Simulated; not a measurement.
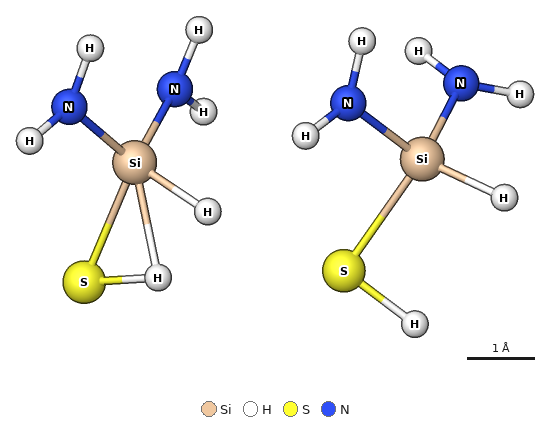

Two geometries of SiN₂H₆S (started from a transition state, displaced along its imaginary mode), drawn at one scale. One is the start of a relaxation, the other its converged end. Style: ball-and-stick. Shown from a free direction.

Theory: RKS PBE0-D4/def2-TZVP. Settings: force threshold 0.005 eV/Å; at most 200 steps.

Which of the two is the end point?

The right one is the relaxed one. The energy falls by 1.231 eV in 19 geometry steps. Largest force component: 1.9 eV/Å at the start, 0.0027 eV/Å at the end. The atom that moves furthest after the best rigid fit is an H atom (1.14 Å). Largest moves by element: H 1.14 Å, S 0.38 Å, N 0.28 Å, Si 0.27 Å. Some distances before and after: H–Si 1.760 → 2.613 Å, S–Si 2.079 → 2.150 Å, H–S 1.354 → 1.343 Å, H–Si 1.482 → 1.488 Å. Bond angles that change, for instance: Si–S–H 57.1° → 94.0°, H–Si–S 90.1° → 106.0°, S–Si–N 116.5° → 102.0°. Among other motions, groups turn about S–Si by about 30°. The run took of the order of 2.5 core-minutes on a shared host.
